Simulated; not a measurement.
## One crystal, many levels of theory: WSSe/WSSe/WSSe (multilayer of trigonal-prismatic sheets)

Wanted: a ladder of band gaps for WSSe/WSSe/WSSe (multilayer of trigonal-prismatic sheets), from density functionals to G0W0.

Calculated with an electronic-structure code; density functionals, hybrids and G0W0, plane waves, PAW.

## Step 1: Set-up

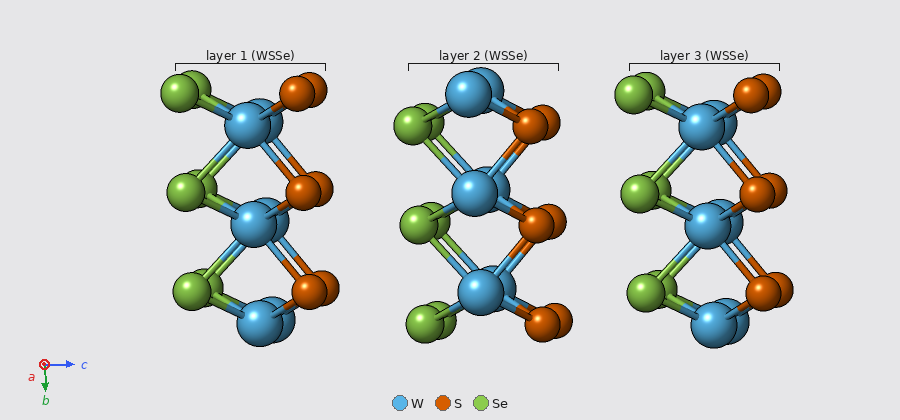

Start, viewed from the side, with the c axis across the page; tungsten blue, sulfur orange, selenium green. 2×3×1 cells are drawn.

The cell holds 9 atoms: 3 W, 3 S and 3 Se. Cell: a = 3.187 Å, b = 3.187 Å, c = 54.600 Å, α = 90.0°, β = 90.0°, γ = 120.0°. Regions: layer 1 (WSSe), 3 atoms (1 W, 1 S and 1 Se); layer 2 (WSSe), 3 atoms (1 W, 1 S and 1 Se); layer 3 (WSSe), 3 atoms (1 W, 1 S and 1 Se). Vacuum lies along c.

The structure was relaxed with LDA. The runs that relaxed it are not among those shown. Spin-orbit coupling is left out unless a step names it. The Coulomb interaction is cut off across the vacuum.

The logs state that the PAW files were generated under PBE.

## Step 2: LDA on the 9×9×1 mesh

Levels along a band path and on the mesh show where this functional puts the band edges.

This step: DFT, LDA, plane waves, PAW; PAW set soft_1.

Contents of input.yaml:

```yaml
crystal:
  lattice:
    - [3.1867613034, 0.0, 0.0]
    - [-1.5933806517, 2.7598162445, 0.0]
    - [0.0, 0.0, 54.6]
  atoms:
    - { symbol: W, position: [0.3333333333, 0.6666666667, 0.3873155061] }
    - { symbol: S, position: [0.6666666667, 0.3333333333, 0.415326609] }
    - { symbol: Se, position: [0.6666666667, 0.3333333333, 0.3562229381] }
    - { symbol: W, position: [0.6666666667, 0.3333333333, 0.5015781352] }
    - { symbol: S, position: [0.3333333333, 0.6666666667, 0.5295834703] }
    - { symbol: Se, position: [0.3333333333, 0.6666666667, 0.4704310147] }
    - { symbol: W, position: [0.3333333333, 0.6666666667, 0.6158240096] }
    - { symbol: S, position: [0.6666666667, 0.3333333333, 0.6437770619] }
    - { symbol: Se, position: [0.6666666667, 0.3333333333, 0.5846717375] }
  periodic: [true, true, false]
kpoints:
  mp_grid: { grid: [9, 9, 1] }
  band_path:
    path:
      - [0, 0, 0]
      - [0.5, 0, 0]
      - [0.3333333333333, 0.3333333333333, 0]
      - [0, 0, 0]
    npoints: 10
hamiltonian:
  xc: lda
  pseudopotentials: { kind: paw, paw: { folder: soft_1 }, xc_functional: pbe }
scf:
  occupations: { method: fermi_dirac, width: 0.02 }
  n_extra_bands: 7
output:
  eigenvalues: true
  forces: true
  stress: true
  write_density: true
  write_potential: true
  elf: true
  volumetric_format: npy
```

Command:

```
$ dft run input.yaml --threads 3 --pin off --max-ram 92160MiB --backend cuda --events-out ev --progress --plain --runs-dir out --devices 1 --max-vram 13GiB
```

Numbers of over 12 decimals in the logs are rounded to 6 here.

The program printed:

```text
scf.n_extra_bands = 7 over 54 filled bands (N_el = 108.0): the run solves 61 bands
GPUs: using 1 of 1 available (devices: 1).
Engine: dft, x86_64-unknown-linux-gnu
Pseudopotentials: kind: paw
Pseudopotential: W, paw, valence charge 14, recommended cutoff 420 eV (normal), soft_1/W.paw
Pseudopotential: S, paw, valence charge 6, recommended cutoff 420 eV (normal), soft_1/S.paw
Pseudopotential: Se, paw, valence charge 16, recommended cutoff 420 eV (normal), soft_1/Se.paw
Functional definition: SPW92
  exchange = slater_x
  correlation = pw_c
device memory: the entry about to start is reckoned to put 6.3 GiB on a device that reports 69.2 GiB free (of which the cap on the GPU budget leaves the run 13.0 GiB)
GPU FFT provider: cuFFT
GPU libraries: cuBLAS 13.8.2, cuFFT 12.4.0, cuSOLVER 12.3.4
Crystal: 9 atoms, lattice volume = 480.200 Å³
Basis set: ecut = 420 eV, 9471 PW (Γ)
Bands: 61, of which v1, the nominal top of the filled ones, is band 54 counted from 1 (53 counted from 0)
Symmetry: 6 space group operations
Space group: P3m1 (ITA 156), of the structure as read, at distance tolerance 7.8e-5 Å
k-points: 12 of 81 (time reversal used)
Non-local potential: W, projectors of the file, l = 0: 3, l = 1: 2, l = 2: 2, l = 3: 1
Non-local potential: S, projectors of the file, l = 0: 2, l = 1: 2, l = 2: 1
Non-local potential: Se, projectors of the file, l = 0: 2, l = 1: 2, l = 2: 3, l = 3: 1
PAW form: soft (Blöchl's): semilocal exchange-correlation on the pseudo side does not see the compensation charge
PAW frozen core: W, regenerated for the run's functional, and the local potential with it (the file was generated under x = pbe(κ = 0.804, μ = 0.219515), c = pbe(β = 0.066725))
PAW frozen core: S, regenerated for the run's functional, and the local potential with it (the file was generated under x = pbe(κ = 0.804, μ = 0.219515), c = pbe(β = 0.066725))
PAW frozen core: Se, regenerated for the run's functional, and the local potential with it (the file was generated under x = pbe(κ = 0.804, μ = 0.219515), c = pbe(β = 0.066725))
PAW one-centre angular grid: W, 590 points (default); XC on 64 Gauss nodes
PAW one-centre angular grid: S, 110 points (default); XC on 64 Gauss nodes
PAW one-centre angular grid: Se, 590 points (default); XC on 64 Gauss nodes
Initial density: superposition of atomic densities (neutral atoms: chi_scale 0, normalization atom)
Initial wavefunctions: pseudopotential atomic-orbital guess
GPU buffer pool allocated for 216000 grid points (all kernels)
GPU transforms: local potential and band sums: pruned to the plane-wave sphere, on 24×24×375
Functional: x = slater, c = lda
SCF iter   1: F=—  HF=-49158.438431 eV  |F-HF|=—  |Δ(HF+E_count)|=         —  Δρ=2.29e-2  dr2=4.46e0  ethr=3.10e-3  ⟨swp⟩=12.4  Hψ=4449  notcnv=0
preconditioner: auto → Resta (q_TF=auto, 2.128 Å⁻¹)  ε∞=3.2  [insulator: Δε(μ)=1.218 eV  Ē_g=8.317 eV  σ=0.020 eV  W_gap=1.00  n_scr=36 (ndim 8)  ℏωp=12.5 eV  f_vac=0.647  D(μ)=0.00/eV (n_scr^D=0)  ε∞_Penn≈3.2  vacuum switching on, ρ_ref=5.0e-3 e/Å³]
SCF iter   2: F=—  HF=-49157.600663 eV  |F-HF|=—  |Δ(HF+E_count)|=   8.38e-1  Δρ=1.41e-2  dr2=5.03e1  ethr=3.10e-3  ⟨swp⟩=4.2  Hψ=1424  notcnv=0  defer=28  recentre
preconditioner: auto → LDOS  [metal: Δε(μ)=0.045 eV  Ē_g=7.881 eV  σ=0.020 eV  W_gap=0.44  n_scr=36 (ndim 8)  ℏωp=12.5 eV  f_vac=0.646  D(μ)=7.63/eV (n_scr^D=28)  β→1.0]
SCF iter   3: F=—  HF=-49157.555474 eV  |F-HF|=—  |Δ(HF+E_count)|=   4.52e-2  Δρ=1.39e-2  dr2=1.45e0  ethr=3.10e-3  ⟨swp⟩=3.2  Hψ=1042  notcnv=0  defer=14
SCF iter   4: F=—  HF=-49157.737590 eV  |F-HF|=—  |Δ(HF+E_count)|=   1.82e-1  Δρ=9.83e-3  dr2=6.65e0  ethr=1.34e-3  ⟨swp⟩=4.3  Hψ=1417  notcnv=0  defer=23  recentre
SCF iter   5: F=—  HF=-49157.204756 eV  |F-HF|=—  |Δ(HF+E_count)|=   5.33e-1  Δρ=3.36e-3  dr2=5.19e-1  ethr=1.34e-3  ⟨swp⟩=4.1  Hψ=1267  notcnv=0  defer=12
[...]
SCF iter   9: F=—  HF=-49157.170054 eV  |F-HF|=—  |Δ(HF+E_count)|=   6.04e-3  Δρ=5.68e-4  dr2=9.65e-2  ethr=1.37e-4  ⟨swp⟩=3.7  Hψ=1116  notcnv=0  defer=22
SCF iter  10: F=—  HF=-49157.158973 eV  |F-HF|=—  |Δ(HF+E_count)|=   1.11e-2  Δρ=9.83e-4  dr2=8.05e-3  ethr=8.93e-5  ⟨swp⟩=5.0  Hψ=1762  notcnv=0  defer=25
SCF iter  11: F=—  HF=-49157.157792 eV  |F-HF|=—  |Δ(HF+E_count)|=   1.18e-3  Δρ=3.15e-4  dr2=9.07e-4  ethr=7.45e-6  ⟨swp⟩=3.2  Hψ=1382  notcnv=0  defer=26
SCF iter  12: F=—  HF=-49157.157360 eV  |F-HF|=—  |Δ(HF+E_count)|=   4.31e-4  Δρ=1.59e-4  dr2=2.43e-4  ethr=8.39e-7  ⟨swp⟩=3.0  Hψ=1309  notcnv=0  defer=26
SCF iter  13: F=—  HF=-49157.157339 eV  |F-HF|=—  |Δ(HF+E_count)|=   2.16e-5  Δρ=9.02e-5  dr2=1.00e-4  ethr=2.25e-7  ⟨swp⟩=3.0  Hψ=1256  notcnv=0  defer=26
SCF iter  14: F=—  HF=-49157.157275 eV  |F-HF|=—  |Δ(HF+E_count)|=   6.34e-5  Δρ=4.28e-5  dr2=9.54e-6  ethr=9.28e-8  ⟨swp⟩=3.2  Hψ=1242  notcnv=0  defer=26
SCF iter  15: F=—  HF=-49157.157871 eV  |F-HF|=—  |Δ(HF+E_count)|=   5.96e-4  Δρ=2.34e-5  dr2=6.48e-6  ethr=8.83e-9  ⟨swp⟩=3.5  Hψ=1400  notcnv=0  defer=26
SCF iter  16: F=—  HF=-49157.157871 eV  |F-HF|=—  |Δ(HF+E_count)|=   7.03e-7  Δρ=6.08e-6  dr2=1.98e-7  ethr=6.00e-9  ⟨swp⟩=2.8  Hψ=1047  notcnv=0  defer=26
SCF iter  17: F=-49157.157871 eV  HF=-49157.157871 eV  |F-HF|=4.34e-8  |Δ(HF+E_count)|=   5.00e-8  Δρ=3.30e-6  dr2=6.63e-8  ethr=9.26e-11  ⟨swp⟩=28.8  Hψ=9671  notcnv=0
SCF 1 converged in 17 iterations: F = -49157.157871 eV  dr2 = 6.63e-8
  Residual-converged pass: ⟨swp⟩=1.0  Hψ=780  notcnv=0  max |occ|·‖R‖ = 7.0e-9 eV (tolerance 1.0e-8 eV)  dr2=6.63e-8  dr2_onsite=1.10e-8  max |Δocc| = 3.1e-15
[...]
device memory: the entry about to start is reckoned to put 4.4 GiB on a device that reports 63.8 GiB free (of which the cap on the GPU budget leaves the run 13.0 GiB)
NSCF: frozen V_eff on 31 k-points
WARN: The output density's exchange-correlation potential varies sharply where the density is thin. Do not read a vacuum level from v_tot or v_xc, or from such a field of the output density. On a cell that repeats whose density bears no net charge and no dipole along the vacuum's axis use v_es (v_loc + v_h of the components); under efield.dipole_correction with no amplitude use v_es + v_field, which holds any externa [...]
SCF converged after 17 iterations
Free energy (F): -49157.157871 eV
Harris-Foulkes:  -49157.157871 eV  (|F-HF|=4.34e-8)
Internal energy: -49157.157870 eV  (E = F + TS)
E sigma→0 (E₀):  -49157.157871 eV
Entropy (-TS):   -0.000000 eV (-0.000 meV/atom)
Fermi energy:    -4.709550 eV
--- Per-component energies (eV) ---
  E_band       = -3459.962841
  E_kinetic    = 1929.988851
  E_local      = -923453.463819  (includes V_loc(G=0)·N_el)
  E_nonlocal   = -1002.246450
  E_hartree    = 460701.432017
  E_xc         = -1321.671801
  E_vxc        = -1221.844885  (∫ρ·V_xc dr)
  E_paw        = -32841.568116  (= ΣΔE_a)
  E_vpaw       = -1115.329273  (= ΣTr[D̂ρ^β])
  E_aug_tail   = -0.000630  (compensation charges beyond the density's cutoff)
  E_ewald      = 446822.410656
  E_core_change = 7.961421  (= ΣΔE_core)
  E_smearing   = -0.000000  (= −TS)
  E_closure    = 0.000000  (closes the sum)
  Σ components = -49157.157871   (vs F -49157.157871, Δ=0.00e0)
--- Forces (eV/Å), atoms counted from 1 ---
  atom   1  W      0.00000000     0.00000000    -0.00000781
  atom   2  S      0.00000000     0.00000000     0.00046732
  atom   3  Se     0.00000000     0.00000000    -0.00040286
  atom   4  W      0.00000000     0.00000000    -0.00032226
  atom   5  S     -0.00000000    -0.00000000    -0.00033042
  atom   6  Se    -0.00000000     0.00000000     0.00062539
  atom   7  W      0.00000000     0.00000000     0.00016255
  atom   8  S      0.00000000    -0.00000000     0.00003997
  atom   9  Se     0.00000000     0.00000000     0.00031561
  max |Σ_I F_I| component: 5.47e-4 eV/Å
--- 2D stress c σ (N/m, compression-positive) ---
       -0.015230      -0.000000       0.000000
        0.000000      -0.015230       0.000000
        0.000000       0.000000       0.000000
  P = ½ c Tr σ = -0.0152 N/m
--- Band table (eV; the first three rows and the last of 12) ---
  k-point 0: bands = [... 50 lower, -6.2841, -6.0446, -5.5223, -4.9421, -3.2054, -3.2054, -2.9023 (-2.9023°), -2.9023 (-2.9023°), ... 3 higher]
  k-point 1: bands = [... 50 lower, -6.4793, -6.0713, -5.6351, -5.1771, -3.5890, -3.3368, -3.2010, -2.8723, ... 3 higher]
  k-point 2: bands = [... 50 lower, -6.7082, -6.6466, -6.2728, -5.7548, -4.1938, -3.5757, -3.5488, -3.0708, ... 3 higher]
  k-point 11: bands = [... 50 lower, -7.3968, -6.2991, -5.7117, -5.0870, -4.4039, -3.7995, -3.3978, -3.1909, ... 3 higher]
  ° read free of the cell's end (the report's vacuum.weakly_bound_levels)
```

Run time: 11 s. Hardware: 1 × NVIDIA H100 80GB HBM3 (shared by 6 runs) with 3 threads of AMD EPYC 7R13 (Zen 3), shared host; peak memory 1.2 GiB; 14 s of CPU time.

In the SCF lines HF is the Harris–Foulkes energy and dr2 the Hartree energy of the density residual, in eV; the loop may stop once dr2 is under the threshold and the program's other checks hold. Hψ counts applications of the Hamiltonian.

Numbers from this step:

* filled bands: 54
* gap: 0.4265 eV
* valence top at: Γ
* conduction bottom at: k = (0.167, 0.167, 0.000)
* least direct gap: 0.6831 eV
* cell height: 54.6 Å
* thickness between outer atoms: 15.70 Å
* ionisation potential (top face): 5.900 eV
* electron affinity (top face): 5.474 eV

Over mesh and path the gap is 0.427 eV, from k = Γ to k = (0.167, 0.167, 0.000). The least direct gap found is 0.683 eV, at k = (0.333, 0.333, 0.000). The program's warnings for this run: xc potential rough in thin density.

## Step 3: LDA+SOC on the 9×9×1 mesh

This run has two-component orbitals with spin-orbit coupling.

This step: DFT, LDA with spin-orbit coupling, plane waves, PAW; PAW set soft_1.

Changes to input.yaml since step 2:

```diff
@@ -20,13 +20,16 @@
     path:
-      - [0, 0, 0]
-      - [0.5, 0, 0]
-      - [0.3333333333333, 0.3333333333333, 0]
-      - [0, 0, 0]
-    npoints: 10
+      - [0.0, 0.0, 0.0]
+      - [0.5, 0.0, 0.0]
+      - [0.3333333333, 0.3333333333, 0.0]
+      - [0.1666666667, 0.1666666667, 0.0]
+    npoints: 1
 hamiltonian:
   xc: lda
-  pseudopotentials: { kind: paw, paw: { folder: soft_1 }, xc_functional: pbe }
+  pseudopotentials: { kind: paw_fr, paw: { folder: soft_1 }, xc_functional: pbe }
 scf:
   occupations: { method: fermi_dirac, width: 0.02 }
-  n_extra_bands: 7
+  n_extra_bands: 14
+magnetization:
+  noncollinear: true
+  spin_orbit: true
 output:
```

The program printed:

```text
[...]
GPUs: using 1 of 1 available (devices: 1).
[...]
non-collinear run that drives no moment, with spin-orbit: no starting moment large enough to seed its density (crystal.atoms[].spin), no starting occupations that ask for one, no magnetisation constraint and no magnetic field, so the semilocal B_xc is pinned to zero
[...]
GPU FFT provider: cuFFT
GPU libraries: cuBLAS 13.8.2, cuFFT 12.4.0, cuSOLVER 12.3.4
Crystal: 9 atoms, lattice volume = 480.200 Å³
Basis set: ecut = 420 eV, 9471 PW (Γ)
Bands: 122, of which v1, the nominal top of the filled ones, is band 108 counted from 1 (107 counted from 0)
Symmetry: 6 space group operations + 6 with time reversal
[...]
k-points: 12 of 81 (time reversal used)
Projection manifold: j_resolved (fully-relativistic pseudo-atomic orbitals)
[...]
atom   7  W      0.00000000     0.00000000     0.00839879
  atom   8  S      0.00000000     0.00000000     0.00197672
  atom   9  Se     0.00000000     0.00000000    -0.01121146
  max |Σ_I F_I| component: 6.13e-4 eV/Å
--- 2D stress c σ (N/m, compression-positive) ---
       -0.069154       0.000000       0.000000
        0.000000      -0.069154       0.000000
        0.000000       0.000000       0.000000
  P = ½ c Tr σ = -0.0692 N/m
--- Band table (eV; the first three rows and the last of 12) ---
  k-point 0: bands = [... 104 lower, -5.4811, -5.4811, -4.8944, -4.8944, -3.2845, -3.2845, -3.1814, -3.1814, ... 10 higher]
  k-point 1: bands = [... 104 lower, -5.6377, -5.5961, -5.1504, -5.1253, -3.6490, -3.5885, -3.3853, -3.2845, ... 10 higher]
  k-point 2: bands = [... 104 lower, -6.2552, -6.2337, -5.7431, -5.7077, -4.2827, -4.1119, -3.6127, -3.6026, ... 10 higher]
  k-point 11: bands = [... 104 lower, -5.8920, -5.5038, -5.2746, -4.8658, -4.4486, -4.4058, -3.8570, -3.8021, ... 10 higher]
  ° read free of the cell's end (the report's vacuum.weakly_bound_levels)
[key lines of the parts left out:]
SCF converged after 17 iterations
Magnetization: |M| = 0.0000 μB,  M = (+0.0000, +0.0000, +0.0000) μB
Free energy (F): -49228.553077 eV
Fermi energy:    -4.707489 eV
```

Wall time 18 s (1 × NVIDIA H100 80GB HBM3 (shared by 6 runs) with 3 threads); peak memory 1.7 GiB; 29 s of CPU time.

This step gave:

| Property | Result |
| --- | --- |
| gap | 0.2661 eV |
| valence top at | K |
| conduction bottom at | k = (0.167, 0.167, 0.000) |
| least direct gap | 0.4172 eV |
| cell height | 54.6 Å |
| thickness between outer atoms | 15.70 Å |
| ionisation potential (top face) | 5.825 eV |
| electron affinity (top face) | 5.559 eV |

Over mesh and listed points the gap is 0.266 eV, from k = (0.333, 0.333, 0.000) to k = (0.167, 0.167, 0.000). The least direct gap found is 0.417 eV, at k = (0.333, 0.333, 0.000). LDA+SOC against LDA: 0.266 − 0.427 = −0.161 eV. Mesh, set of files and cutoff are the same, but the valence top lies at another k point, so this need not be the shift of one pair of states. The spin-orbit run sees mesh and listed points alone, so its gap is an upper bound: the coupling can move an edge off these points, the more so as this crystal has no centre of inversion, and the change over the zone, its sign included where it is small, is not known. The program's warnings for this run: xc potential rough in thin density.

## Step 4: HSE06 on the 9×9×1 mesh

HSE06 mixes in a quarter of exact exchange at short range.

This step: DFT, HSE06, plane waves, PAW; PAW set soft_1.

Changes to input.yaml since step 3:

```diff
@@ -26,14 +26,9 @@
 hamiltonian:
-  xc: lda
-  pseudopotentials: { kind: paw_fr, paw: { folder: soft_1 }, xc_functional: pbe }
+  xc: hse06
+  pseudopotentials: { kind: paw, paw: { folder: soft_1 } }
 scf:
-  occupations: { method: fermi_dirac, width: 0.02 }
-  n_extra_bands: 14
-magnetization:
-  noncollinear: true
-  spin_orbit: true
+  occupations: { method: fixed }
+  n_extra_bands: 7
 output:
   eigenvalues: true
-  forces: true
-  stress: true
   write_density: true
```

The program printed:

```text
[...]
GPUs: using 1 of 1 available (devices: 1).
[...]
davidson cushion auto → on  (no smearing: the cushion is to keep the highest requested band from converging to the state above it; pin scf.eigensolver.cushion to override)
[...]
GPU FFT provider: cuFFT
GPU libraries: cuBLAS 13.8.2, cuFFT 12.4.0, cuSOLVER 12.3.4
Crystal: 9 atoms, lattice volume = 480.200 Å³
Basis set: ecut = 420 eV, 9471 PW (Γ)
[...]
k-point 0: bands = [... 50 lower, -6.5071, -6.3321, -5.6786, -5.0130, -2.7224, -2.7224, -2.4254, -2.4254, ... 3 higher]
  k-point 1: bands = [... 50 lower, -6.7601, -6.3780, -5.8424, -5.2763, -3.1352, -2.8317, -2.7584, -2.3340, ... 3 higher]
  k-point 2: bands = [... 50 lower, -7.0248, -6.9898, -6.5617, -5.9384, -3.7794, -3.1640, -3.0352, -2.5011, ... 3 higher]
  k-point 11: bands = [... 50 lower, -7.8922, -6.5080, -5.8282, -5.1157, -4.1001, -3.4055, -2.8452, -2.7069, ... 3 higher]
  the weakly bound empty levels are not read free of the cell's end (exact_exchange)
[key lines of the parts left out:]
Free energy (F): -50286.023643 eV
Fermi energy:    -5.012952 eV
```

Run time: 1.7 min. Hardware: 1 × NVIDIA H100 80GB HBM3 (shared by 6 runs) with 3 threads; peak memory 2.8 GiB; 2.8 min of CPU time.

This step gave:

```
gap                             : 0.8743 eV
valence top at                  : Γ
conduction bottom at            : k = (0.167, 0.167, 0.000)
least direct gap                : 1.016 eV
ionisation potential (top face) : 6.085 eV
electron affinity (top face)    : 5.211 eV
exact-exchange fraction         : 0.25
```

Over mesh and listed points the gap is 0.874 eV, from k = Γ to k = (0.167, 0.167, 0.000). The least direct gap found is 1.016 eV, at k = (0.333, 0.333, 0.000). On the 9×9×1 mesh alone the same run gives 0.913 eV, so that mesh misses an edge of HSE06: 0.913 − 0.874 = +0.039 eV. HSE06 against LDA: 0.874 − 0.427 = +0.447 eV, with the same mesh, files and cutoff, and both edges at the same k points. The program's warnings for this run: metallic iterate; xc potential rough in thin density.

[end of part 1 of 2]

[Paths, hosts, dates, memory and timing lines, banners, echoed tables and standing remarks are left out of the program output.]

[Logs are printed without paths, hosts, clocks, repeated set-up lines and the standing remarks that a program may print on its own settings, such as how far it seeks lower states.]

[Runs of the session that timed out or met a known fault of the program may be left out.]

[Cells called generated may have been cut or substituted from an entry of the Crystallography Open Database or the Materials Project.]

[Hosts, paths, dates, database ids (printed as entryN), source tags and the programs' standing remarks are cut or masked in the printed files.]
